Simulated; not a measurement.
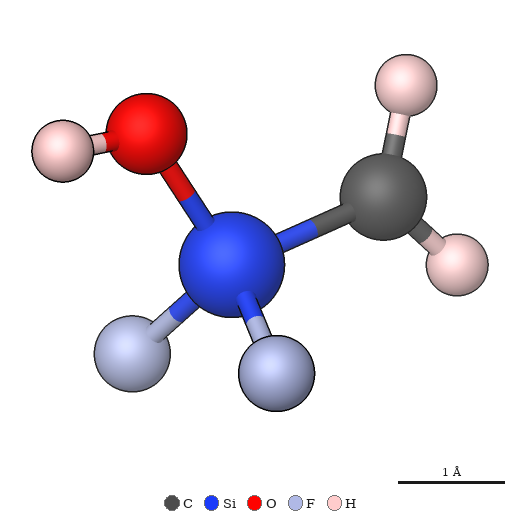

The structure as it stands in the input.

Input:

```yaml
crystal:
  periodic: [false, false, false]
  atoms:
    - {symbol: C, position_ang: [-0.872815, 1.066293, -0.156133]}
    - {symbol: Si, position_ang: [0.339483, -0.281497, -0.223942]}
    - {symbol: O, position_ang: [0.397029, -1.002466, 1.224180]}
    - {symbol: F, position_ang: [-0.020873, -1.334572, -1.357220]}
    - {symbol: F, position_ang: [1.777652, 0.248085, -0.641365]}
    - {symbol: H, position_ang: [-1.431557, 1.289516, 0.745401]}
    - {symbol: H, position_ang: [-1.085864, 1.700278, -1.009611]}
    - {symbol: H, position_ang: [0.989147, -1.742738, 1.362889]}
basis:
  gaussian: {orbitals: "6-31G*"}
magnetization: {spin_polarized: true, initial_magnetization: 1}
hamiltonian: {xc: {name: BLYP}, dispersion: d3bjatm}
md: {timestep: 1 fs, n_steps: 20, ensemble: nve, temperature: 1500, initial_velocities: maxwell_boltzmann, seed: 894}
```

It was started with:

```sh
dft run in.yaml --threads 4 --pin off --events-out ev --progress --plain --max-ram 10444MiB
```

What the program printed (its end):

```
mean field -16444.57705960 eV, -604.3270604057 hartree, gradient 2.1e-5 eV, S^2 0.753094; 1 other end points of the search recorded, 0 dependent functions left out
the calculation of the forces begins
reference -16444.57735269 eV, -604.3270711764 hartree; 25, 24 occupied and 60, 61 virtual orbitals, 892 factors
md step    20: t =    20.00 fs  T =   714.1 K  F+E_penalty+E_count = -16444.86553794 eV  E_kin = 0.553833 eV  conserved = -16444.31170535 eV  (31 SCF iters, 3 dispersion substeps)
Total energy: -16444.86583103 eV, -604.3376725599 hartree
Atom 0 at    -0.954411     1.166918    -0.251660 Å, force     1.699215    -1.246941     0.449587 eV/Å
Atom 1 at     0.257563    -0.342856    -0.187969 Å, force     0.961576     0.495910    -0.705798 eV/Å
Atom 2 at     0.587444    -0.981395     1.344961 Å, force    -0.707778    -0.637847    -0.682771 eV/Å
Atom 3 at    -0.033613    -1.325101    -1.515311 Å, force     0.005614     0.541897     1.677030 eV/Å
Atom 4 at     1.760720     0.229525    -0.570975 Å, force    -0.711895    -0.019613    -0.167759 eV/Å
Atom 5 at    -1.354687     1.610886     0.696226 Å, force     0.136449    -0.029672    -1.063823 eV/Å
Atom 6 at    -0.587017     1.744732    -1.140791 Å, force    -0.896274     0.178672     0.784603 eV/Å
Atom 7 at     1.205126    -1.761112     1.415140 Å, force    -0.486906     0.717594    -0.291069 eV/Å
Dipole moment:    -0.119829    -0.015234     0.227768 e Å
```

The calculation finished and met its thresholds.

Run time: the run behind this (8 atoms in its input) took 23 s of wall time on 4 threads of Arm Neoverse V2. The host was shared, so the time is rough. The program was a development build.
